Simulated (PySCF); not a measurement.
**Solver options tried on AsBr (triplet)**

The same problem is solved with other solver options, one edit a run.

Computed with PySCF 2.14.0. Level: method and basis as typed in the scripts.

6 further runs of the same task are left out: 6 that didn't finish.

## 1. Where the work starts

AsBr (triplet): 2 atoms, charge 0, spin multiplicity 3.

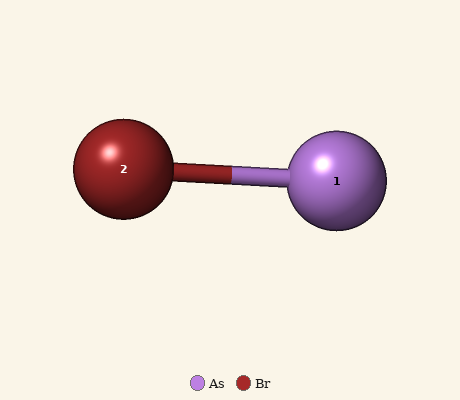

Start geometry, drawn with arsenic purple, bromine red; atoms are numbered from 1 in the order of the file.

## 2. The base run

The input, input.py:

```python
from pyscf import gto, scf, mcscf

mol = gto.M(
    atom='As 0 0 0; Br 0 0 2.29',
    basis='cc-pvdz',
    charge=0,
    spin=2,
    symmetry=True,
    verbose=4,
)
mf = scf.ROHF(mol)
mf.kernel()
mc = mcscf.CASCI(mf, 5, 6)
mc.kernel()
mc.analyze()
mf.dip_moment()
print('orbital energies (hartree):', mf.mo_energy[..., max(0, mol.nelec[1]-3):mol.nelec[0]+3].round(4))
```

On the command line:

```console
$ OMP_NUM_THREADS=1 python input.py
```

Its log is not repeated here.

In short: E(SCF) = -4806.575237 Eh, 9 cycles, E(CAS) − E(SCF) = -0.00057 Eh, μ = 1.67 D (of the SCF density).

The bond length is a typed value, not an optimised one. The triplet is typed in the script; nothing here shows that it is the ground state.

## 3. Second-order solver on

Edit 1 changes second-order solver: off → on.

Changes to input.py since step 2:

```diff
@@ -11,2 +11,3 @@
 mf = scf.ROHF(mol)
+mf = mf.newton()
 mf.kernel()
```

On the command line:

```console
$ OMP_NUM_THREADS=1 python input.py
```

The log of the run:

```text
PySCF version 2.14.0

[INPUT] verbose = 4
[INPUT] num. atoms = 2
[INPUT] num. electrons = 68
[INPUT] charge = 0
[INPUT] spin (= nelec alpha-beta = 2S) = 2
[INPUT] symmetry True subgroup None
[INPUT] Mole.unit = angstrom
[INPUT] Symbol           X                Y                Z      unit          X                Y                Z       unit  Magmom
[INPUT]  1 As     0.000000000000   0.000000000000   0.000000000000 AA    0.000000000000   0.000000000000   0.000000000000 Bohr   0.0
[INPUT]  2 Br     0.000000000000   0.000000000000   2.290000000000 AA    0.000000000000   0.000000000000   4.327472825254 Bohr   0.0

nuclear repulsion = 266.899422974935
point group symmetry = Coov
symmetry origin: [0.         0.         2.22737572]
symmetry axis x: [1. 0. 0.]
symmetry axis y: [0. 1. 0.]
symmetry axis z: [0. 0. 1.]
num. orbitals of irrep A1 = 22
num. orbitals of irrep E1x = 12
num. orbitals of irrep E1y = 12
num. orbitals of irrep E2x = 4
num. orbitals of irrep E2y = 4
number of shells = 12
number of NR pGTOs = 154
number of NR cGTOs = 54
basis = cc-pvdz
ecp = {}
Freeze 0 electrons in irreps []
    68 free electrons in irreps A1 E1x E1y E2x E2y

******** <class 'pyscf.soscf.newton_ah.SecondOrderSymAdaptedROHF'> ********
method = SecondOrderSymAdaptedROHF
initial guess = minao
damping factor = 0
level_shift factor = 0
DIIS = <class 'pyscf.scf.diis.CDIIS'>
diis_start_cycle = 1
diis_space = 8
diis_damp = 0
SCF conv_tol = 1e-09
SCF conv_tol_grad = None
SCF max_cycles = 50
direct_scf = True
direct_scf_tol = 1e-13
num. doubly occ = 33  num. singly occ = 2
******** <class 'pyscf.scf.hf_symm.SymAdaptedROHF'> Newton solver flags ********
SCF tol = 1e-09
conv_tol_grad = None
max. SCF cycles = 50
direct_scf = True
direct_scf_tol = 1e-13
max_cycle_inner = 12
max_stepsize = 0.05
ah_start_tol = 1e+09
ah_level_shift = 0
ah_conv_tol = 1e-12
ah_lindep = 1e-14
ah_start_cycle = 1
ah_max_cycle = 40
ah_grad_trust_region = 2.5
kf_interval = 4
kf_trust_region = 5
canonicalization = True
Set conv_tol_grad to 3.16228e-05
HOMO (E1y) = -0.148586296317143  LUMO (A1) = 0.00841468732758721
Initial guess E= -4806.55627616862  |g|= 0.169142
macro= 0  E= -4806.57523406372  delta_E= -0.0189579  |g|= 0.020628  3 KF 9 JK
macro= 1  E= -4806.57523716617  delta_E= -3.10245e-06  |g|= 0.000299768  2 KF 8 JK
macro= 2  E= -4806.57523716617  delta_E= 3.63798e-12  |g|= 2.9862e-06  1 KF 2 JK
Canonicalize SCF orbitals
macro X = 3  E=-4806.57523716617  |g|= 2.9862e-06  total 7 KF 23 JK
converged SCF energy = -4806.57523716617
Symmetries of active orbitals: E1x E1y E1x E1y A1
Active space CI wfn symmetry = A2

******** <class 'pyscf.mcscf.casci_symm.SymAdaptedCASCI'> ********
CAS (4e+2e, 5o), ncore = 31, nvir = 18
natorb = False
canonicalization = True
sorting_mo_energy = False
******** <class 'pyscf.fci.direct_spin1_symm.FCISolver'> ********
max. cycles = 200
conv_tol = 1e-08
davidson only = False
linear dependence = 1e-12
level shift = 0.001
max iter space = 12
nroots = 1
pspace_size = 400
spin = None
Input CI wfn symmetry = A2
Density matrix diagonal elements [1.99923554e+00 1.99923554e+00 1.00035159e+00 1.00035159e+00
 8.25753108e-04]
CASCI converged
CASCI E = -4806.57580230717  E(CI) = -6.94693122211447  S^2 = 2.0000000
Natural occ [1.99925132e+00 1.99925132e+00 1.00033580e+00 1.00033580e+00
 8.25753108e-04]
Natural orbital (expansion on meta-Lowdin AOs) in CAS space
               #1        #2        #3        #4        #5
0 As 1s          0.00000  -0.00000   0.00000  -0.00000  -0.00028
0 As 2s         -0.00000   0.00000  -0.00000   0.00000   0.00115
0 As 3s          0.00000  -0.00000   0.00000   0.00000   0.00164
0 As 4s          0.00000   0.00000   0.00000   0.00000   0.19769
0 As 5s          0.00000   0.00000   0.00000   0.00000   0.01004
0 As 2px         0.00010   0.00000   0.00095   0.00000  -0.00000
0 As 2py         0.00000   0.00010   0.00000   0.00095  -0.00000
0 As 2pz        -0.00000   0.00000   0.00000  -0.00000   0.00066
0 As 3px        -0.00135  -0.00000  -0.00532  -0.00000   0.00000
0 As 3py        -0.00000  -0.00135  -0.00000  -0.00532  -0.00000
0 As 3pz        -0.00000   0.00000  -0.00000  -0.00000  -0.00408
0 As 4px         0.22766   0.00000   0.97239  -0.00000   0.00000
0 As 4py        -0.00000   0.22766   0.00000   0.97239   0.00000
0 As 4pz         0.00000   0.00000   0.00000   0.00000   0.77463
0 As 5px        -0.01079   0.00000  -0.02592   0.00000  -0.00000
0 As 5py         0.00000  -0.01079  -0.00000  -0.02592   0.00000
0 As 5pz         0.00000   0.00000   0.00000   0.00000   0.16304
0 As 3dxy       -0.00000   0.00000   0.00000  -0.00000  -0.00000
0 As 3dyz        0.00000  -0.00196   0.00000  -0.00072   0.00000
0 As 3dz^2       0.00000  -0.00000   0.00000   0.00000   0.00213
0 As 3dxz       -0.00196   0.00000  -0.00072  -0.00000   0.00000
0 As 3dx2-y2    -0.00000   0.00000  -0.00000  -0.00000   0.00000
0 As 4dxy       -0.00000   0.00000   0.00000   0.00000  -0.00000
0 As 4dyz        0.00000   0.04260  -0.00000  -0.00194   0.00000
0 As 4dz^2       0.00000   0.00000   0.00000   0.00000  -0.07946
0 As 4dxz        0.04260   0.00000  -0.00194   0.00000  -0.00000
0 As 4dx2-y2     0.00000  -0.00000   0.00000  -0.00000   0.00000
1 Br 1s         -0.00000  -0.00000  -0.00000  -0.00000   0.00049
1 Br 2s          0.00000   0.00000   0.00000   0.00000  -0.00187
1 Br 3s          0.00000  -0.00000   0.00000   0.00000  -0.01831
1 Br 4s         -0.00000   0.00000  -0.00000   0.00000  -0.18835
1 Br 5s         -0.00000  -0.00000  -0.00000  -0.00000  -0.05413
1 Br 2px         0.00087  -0.00000  -0.00038   0.00000   0.00000
1 Br 2py        -0.00000   0.00087   0.00000  -0.00038   0.00000
1 Br 2pz        -0.00000   0.00000  -0.00000   0.00000   0.00067
1 Br 3px        -0.01032   0.00000   0.00204  -0.00000   0.00000
1 Br 3py         0.00000  -0.01032  -0.00000   0.00204   0.00000
1 Br 3pz         0.00000   0.00000   0.00000  -0.00000  -0.00474
1 Br 4px         0.97213  -0.00000  -0.22834  -0.00000   0.00000
1 Br 4py        -0.00000   0.97213   0.00000  -0.22834  -0.00000
1 Br 4pz         0.00000   0.00000  -0.00000   0.00000   0.51526
1 Br 5px         0.01023  -0.00000  -0.03230  -0.00000   0.00000
1 Br 5py         0.00000   0.01023  -0.00000  -0.03230  -0.00000
1 Br 5pz         0.00000   0.00000   0.00000   0.00000   0.14066
1 Br 3dxy        0.00000  -0.00000  -0.00000   0.00000   0.00000
1 Br 3dyz        0.00000   0.00061  -0.00000   0.00063   0.00000
1 Br 3dz^2      -0.00000   0.00000  -0.00000  -0.00000  -0.00086
1 Br 3dxz        0.00061   0.00000   0.00063  -0.00000   0.00000
1 Br 3dx2-y2     0.00000  -0.00000   0.00000   0.00000   0.00000
1 Br 4dxy       -0.00000   0.00000   0.00000   0.00000   0.00000
1 Br 4dyz       -0.00000  -0.03137   0.00000  -0.02379   0.00000
1 Br 4dz^2      -0.00000  -0.00000  -0.00000  -0.00000   0.06163
1 Br 4dxz       -0.03137   0.00000  -0.02379   0.00000   0.00000
1 Br 4dx2-y2     0.00000  -0.00000   0.00000  -0.00000   0.00000
<mo_coeff-mcscf|mo_coeff-hf>  1      1        1.00000000
<mo_coeff-mcscf|mo_coeff-hf>  2      2        1.00000000
<mo_coeff-mcscf|mo_coeff-hf>  3      3        1.00000000
<mo_coeff-mcscf|mo_coeff-hf>  4      4        1.00000000
<mo_coeff-mcscf|mo_coeff-hf>  5      5        1.00000000
<mo_coeff-mcscf|mo_coeff-hf>  6      6        1.00000000
<mo_coeff-mcscf|mo_coeff-hf>  7      7        1.00000000
<mo_coeff-mcscf|mo_coeff-hf>  8      8        1.00000000
<mo_coeff-mcscf|mo_coeff-hf>  9      9        1.00000000
<mo_coeff-mcscf|mo_coeff-hf>  10     10       1.00000000
<mo_coeff-mcscf|mo_coeff-hf>  11     11       1.00000000
<mo_coeff-mcscf|mo_coeff-hf>  12     12       1.00000000
<mo_coeff-mcscf|mo_coeff-hf>  13     13       1.00000000
<mo_coeff-mcscf|mo_coeff-hf>  14     14       1.00000000
<mo_coeff-mcscf|mo_coeff-hf>  15     15       1.00000000
<mo_coeff-mcscf|mo_coeff-hf>  16     16       1.00000000
<mo_coeff-mcscf|mo_coeff-hf>  17     17       1.00000000
<mo_coeff-mcscf|mo_coeff-hf>  18     18       1.00000000
<mo_coeff-mcscf|mo_coeff-hf>  19     19       1.00000000
<mo_coeff-mcscf|mo_coeff-hf>  20     20       1.00000000
<mo_coeff-mcscf|mo_coeff-hf>  21     21       1.00000000
<mo_coeff-mcscf|mo_coeff-hf>  22     22       1.00000000
<mo_coeff-mcscf|mo_coeff-hf>  23     23       1.00000000
<mo_coeff-mcscf|mo_coeff-hf>  24     24       1.00000000
<mo_coeff-mcscf|mo_coeff-hf>  25     25       1.00000000
<mo_coeff-mcscf|mo_coeff-hf>  26     26       1.00000000
<mo_coeff-mcscf|mo_coeff-hf>  27     27       1.00000000
<mo_coeff-mcscf|mo_coeff-hf>  28     28       1.00000000
<mo_coeff-mcscf|mo_coeff-hf>  29     29       0.99999892
<mo_coeff-mcscf|mo_coeff-hf>  30     30       0.99999698
<mo_coeff-mcscf|mo_coeff-hf>  31     31       0.99999797
<mo_coeff-mcscf|mo_coeff-hf>  32     32       1.00000000
<mo_coeff-mcscf|mo_coeff-hf>  33     33       1.00000000
<mo_coeff-mcscf|mo_coeff-hf>  34     34       1.00000000
<mo_coeff-mcscf|mo_coeff-hf>  35     35       1.00000000
<mo_coeff-mcscf|mo_coeff-hf>  36     36       1.00000000
<mo_coeff-mcscf|mo_coeff-hf>  37     37       0.99999494
<mo_coeff-mcscf|mo_coeff-hf>  38     38       0.99999412
<mo_coeff-mcscf|mo_coeff-hf>  39     39       0.99997135
<mo_coeff-mcscf|mo_coeff-hf>  40     40       0.99997135
<mo_coeff-mcscf|mo_coeff-hf>  41     41       0.99997137
<mo_coeff-mcscf|mo_coeff-hf>  42     42       0.99997137
<mo_coeff-mcscf|mo_coeff-hf>  43     43       0.99999593
<mo_coeff-mcscf|mo_coeff-hf>  44     44       0.99999595
<mo_coeff-mcscf|mo_coeff-hf>  45     45       0.99999595
<mo_coeff-mcscf|mo_coeff-hf>  46     46       0.99999943
<mo_coeff-mcscf|mo_coeff-hf>  47     47       0.99999943
<mo_coeff-mcscf|mo_coeff-hf>  48     48       0.99999799
<mo_coeff-mcscf|mo_coeff-hf>  49     49       0.99999595
<mo_coeff-mcscf|mo_coeff-hf>  50     50       0.99999595
<mo_coeff-mcscf|mo_coeff-hf>  51     51       0.99999789
<mo_coeff-mcscf|mo_coeff-hf>  52     52       0.99999854
<mo_coeff-mcscf|mo_coeff-hf>  53     53       0.99999854
<mo_coeff-mcscf|mo_coeff-hf>  54     54       0.99999938
** Largest CI components **
  [alpha occ-orbitals] [beta occ-orbitals]            CI coefficient
  [0 1 2 3]            [0 1]                           0.999602475869
 ** Mulliken pop on meta-lowdin orthogonal AOs  **
 ** Mulliken pop  **
pop of  0 As 1s           2.00000
pop of  0 As 2s           1.99999
pop of  0 As 3s           1.99975
pop of  0 As 4s           1.91248
pop of  0 As 5s           0.00349
pop of  0 As 2px          2.00000
pop of  0 As 2py          2.00000
pop of  0 As 2pz          2.00000
pop of  0 As 3px          1.99996
pop of  0 As 3py          1.99996
pop of  0 As 3pz          1.99994
pop of  0 As 4px          1.04954
pop of  0 As 4py          1.04954
pop of  0 As 4pz          0.73269
pop of  0 As 5px          0.00093
pop of  0 As 5py          0.00093
pop of  0 As 5pz          0.00864
pop of  0 As 3dxy         1.99995
pop of  0 As 3dyz         1.99994
pop of  0 As 3dz^2        1.99987
pop of  0 As 3dxz         1.99994
pop of  0 As 3dx2-y2      1.99995
pop of  0 As 4dxy         0.00005
pop of  0 As 4dyz         0.00368
pop of  0 As 4dz^2        0.01325
pop of  0 As 4dxz         0.00368
pop of  0 As 4dx2-y2      0.00005
pop of  1 Br 1s           2.00000
pop of  1 Br 2s           1.99995
pop of  1 Br 3s           1.99893
pop of  1 Br 4s           1.92044
pop of  1 Br 5s           0.00169
pop of  1 Br 2px          2.00000
pop of  1 Br 2py          2.00000
pop of  1 Br 2pz          2.00000
pop of  1 Br 3px          1.99997
pop of  1 Br 3py          1.99997
pop of  1 Br 3pz          1.99991
pop of  1 Br 4px          1.94176
pop of  1 Br 4py          1.94176
pop of  1 Br 4pz          1.39753
pop of  1 Br 5px          0.00128
pop of  1 Br 5py          0.00128
pop of  1 Br 5pz          0.00165
pop of  1 Br 3dxy         1.99998
pop of  1 Br 3dyz         1.99998
pop of  1 Br 3dz^2        1.99996
pop of  1 Br 3dxz         1.99998
pop of  1 Br 3dx2-y2      1.99998
pop of  1 Br 4dxy         0.00002
pop of  1 Br 4dyz         0.00255
pop of  1 Br 4dz^2        0.01067
pop of  1 Br 4dxz         0.00255
pop of  1 Br 4dx2-y2      0.00002
 ** Mulliken atomic charges  **
charge of    0As =      0.22181
charge of    1Br =     -0.22181
Mulliken spin population analysis on meta-Lowdin AOs:
 ** Mulliken pop on meta-lowdin orthogonal AOs  **
 ** Mulliken pop  **
pop of  0 As 1s           0.00000
pop of  0 As 2s           0.00000
pop of  0 As 3s           0.00000
pop of  0 As 4s           0.00000
pop of  0 As 5s           0.00000
pop of  0 As 2px          0.00000
pop of  0 As 2py          0.00000
pop of  0 As 2pz          0.00000
pop of  0 As 3px          0.00003
pop of  0 As 3py          0.00003
pop of  0 As 3pz          0.00000
pop of  0 As 4px          0.94517
pop of  0 As 4py          0.94517
pop of  0 As 4pz          0.00000
pop of  0 As 5px          0.00067
pop of  0 As 5py          0.00067
pop of  0 As 5pz          0.00000
pop of  0 As 3dxy         0.00000
pop of  0 As 3dyz         0.00000
pop of  0 As 3dz^2        0.00000
pop of  0 As 3dxz         0.00000
pop of  0 As 3dx2-y2      0.00000
pop of  0 As 4dxy         0.00000
pop of  0 As 4dyz         0.00000
pop of  0 As 4dz^2        0.00000
pop of  0 As 4dxz         0.00000
pop of  0 As 4dx2-y2      0.00000
pop of  1 Br 1s           0.00000
pop of  1 Br 2s           0.00000
pop of  1 Br 3s           0.00000
pop of  1 Br 4s           0.00000
pop of  1 Br 5s           0.00000
pop of  1 Br 2px          0.00000
pop of  1 Br 2py          0.00000
pop of  1 Br 2pz          0.00000
pop of  1 Br 3px          0.00000
pop of  1 Br 3py          0.00000
pop of  1 Br 3pz          0.00000
pop of  1 Br 4px          0.05251
pop of  1 Br 4py          0.05251
pop of  1 Br 4pz          0.00000
pop of  1 Br 5px          0.00104
pop of  1 Br 5py          0.00104
pop of  1 Br 5pz          0.00000
pop of  1 Br 3dxy         0.00000
pop of  1 Br 3dyz         0.00000
pop of  1 Br 3dz^2        0.00000
pop of  1 Br 3dxz         0.00000
pop of  1 Br 3dx2-y2      0.00000
pop of  1 Br 4dxy         0.00000
pop of  1 Br 4dyz         0.00057
pop of  1 Br 4dz^2        0.00000
pop of  1 Br 4dxz         0.00057
pop of  1 Br 4dx2-y2      0.00000
 ** Mulliken atomic charges  **
charge of    0As =     31.10825
charge of    1Br =     34.89175
spop of 0 As 1s         0.00000
spop of 0 As 2s         0.00000
spop of 0 As 3s         0.00000
spop of 0 As 4s         0.00000
spop of 0 As 5s         0.00000
spop of 0 As 2px        0.00000
spop of 0 As 2py        0.00000
spop of 0 As 2pz        0.00000
spop of 0 As 3px        0.00003
spop of 0 As 3py        0.00003
spop of 0 As 3pz        0.00000
spop of 0 As 4px        0.94517
spop of 0 As 4py        0.94517
spop of 0 As 4pz        0.00000
spop of 0 As 5px        0.00067
spop of 0 As 5py        0.00067
spop of 0 As 5pz        0.00000
spop of 0 As 3dxy       0.00000
spop of 0 As 3dyz       0.00000
spop of 0 As 3dz^2      0.00000
spop of 0 As 3dxz       0.00000
spop of 0 As 3dx2-y2    0.00000
spop of 0 As 4dxy       0.00000
spop of 0 As 4dyz       0.00000
spop of 0 As 4dz^2      0.00000
spop of 0 As 4dxz       0.00000
spop of 0 As 4dx2-y2    0.00000
spop of 1 Br 1s         0.00000
spop of 1 Br 2s         0.00000
spop of 1 Br 3s         0.00000
spop of 1 Br 4s         0.00000
spop of 1 Br 5s         0.00000
spop of 1 Br 2px        0.00000
spop of 1 Br 2py        0.00000
spop of 1 Br 2pz        0.00000
spop of 1 Br 3px        0.00000
spop of 1 Br 3py        0.00000
spop of 1 Br 3pz        0.00000
spop of 1 Br 4px        0.05251
spop of 1 Br 4py        0.05251
spop of 1 Br 4pz        0.00000
spop of 1 Br 5px        0.00104
spop of 1 Br 5py        0.00104
spop of 1 Br 5pz        0.00000
spop of 1 Br 3dxy       0.00000
spop of 1 Br 3dyz       0.00000
spop of 1 Br 3dz^2      0.00000
spop of 1 Br 3dxz       0.00000
spop of 1 Br 3dx2-y2    0.00000
spop of 1 Br 4dxy       0.00000
spop of 1 Br 4dyz       0.00057
spop of 1 Br 4dz^2      0.00000
spop of 1 Br 4dxz       0.00057
spop of 1 Br 4dx2-y2    0.00000
Mulliken atomic spins:
spin of  0As =      1.89175
spin of  1Br =      0.10825
Dipole moment(X, Y, Z, Debye):  0.00000,  0.00000, -1.66718
orbital energies (hartree): [-0.4541 -0.4397 -0.4397 -0.1616 -0.1616  0.0882  0.4233  0.4855]
```

Wall time 1.6 s (1 thread of Arm Neoverse V1, shared host).

Result: E(SCF) = -4806.575237 Eh (no change), 3 macro-iterations, E(CAS) − E(SCF) = -0.00057 Eh, μ = 1.67 D (of the SCF density).

Natural occupations of the active orbitals: 2.00, 2.00, 1.00, 1.00, 0.00. All lie within 0.1 of a whole number.

[end of part 1 of 4]
